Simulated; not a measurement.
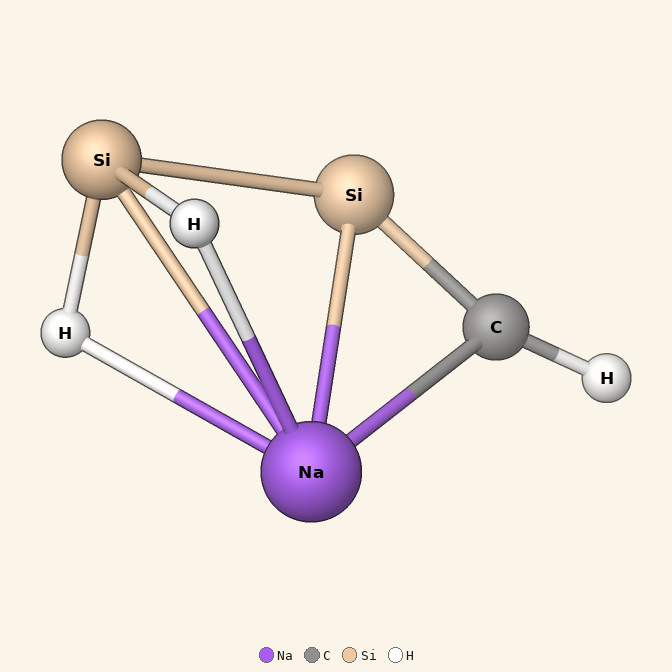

The geometry was computed by an optimisation with PBE0-D4/def2-TZVP. No frequency run is at hand to confirm it as a minimum.

What does the picture show?

The molecule is CH₃NaSi₂. This geometry has Cs symmetry.

The parts below concern this one geometry. Atoms keep their numbers from picture to picture.

**Charges**

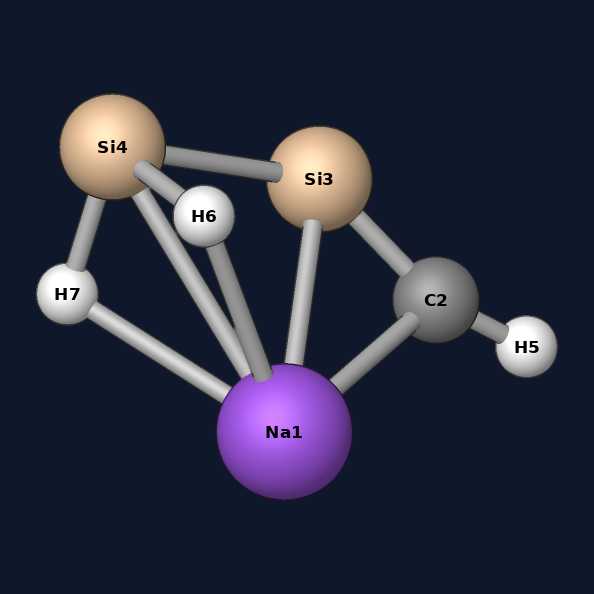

The questions are on Mulliken charges. No frequency run is at hand to confirm it as a minimum. Level of theory: RKS PBE0-D4/def2-TZVP.

List the Mulliken charges.

```json
{"atom": "Na1", "value (e)": "0.57"}
{"atom": "C2", "value (e)": "−0.50"}
{"atom": "Si3", "value (e)": "0.06"}
{"atom": "Si4", "value (e)": "−0.22"}
{"atom": "H5", "value (e)": "0.15"}
{"atom": "H6", "value (e)": "−0.03"}
{"atom": "H7", "value (e)": "−0.03"}
```

**Dipole moment**

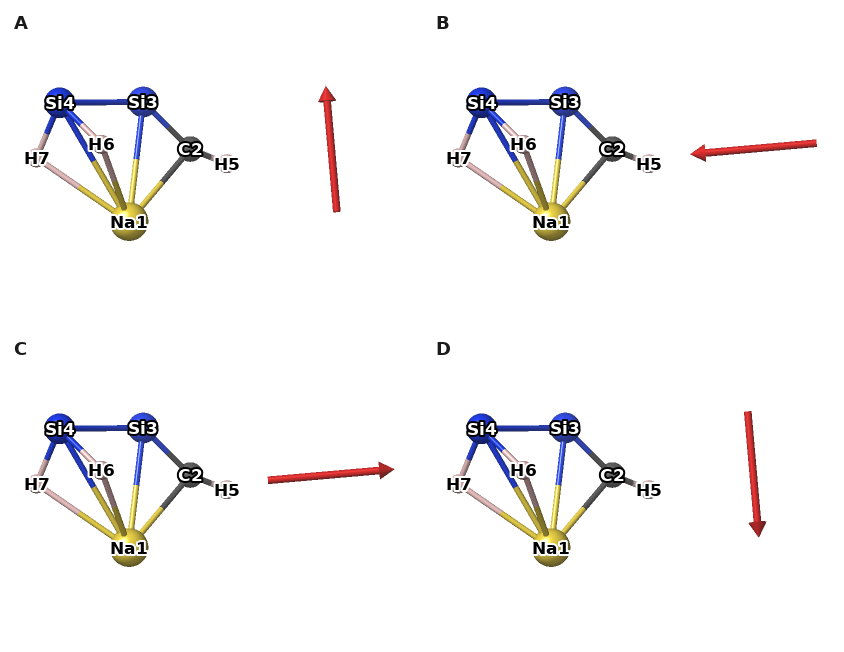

The same molecule four times, each with an arrow. No frequency run is at hand to confirm it as a minimum. Level of theory: RKS PBE0-D4/def2-TZVP.

> Which arrow points along the dipole moment, from the negative to the positive end?

D. The dipole moment is 5.91 D; it points from the side of Si3, Si4 to the side of Na1 (the outermost atoms at the two ends).

**Electronic properties**

No frequency run is at hand to confirm it as a minimum. Properties computed with RKS PBE0-D4/def2-TZVPP.

> Give the HOMO–LUMO gap at this level.

4.02 eV.

> What is the HOMO energy (Kohn–Sham orbital)?

−5.97 eV.

> Estimate the dispersion correction.

−17.2 kJ/mol.

Mulliken values depend strongly on the basis set and can even reverse the polarity of a bond.

Wall-clock times with 7 atoms in the input: PBE0-D4/def2-TZVPP, 3.9 s; PBE0-D4/def2-TZVP, 36 s. They ran on 2 threads of Arm Neoverse V1. Launch command: `dft run in.yaml --threads 2 --pin off --events-out ev --progress --plain --max-ram 4352MiB`. The times give a sense of scale, and aren't a controlled comparison. The hosts were shared with other jobs. The program was a development build.
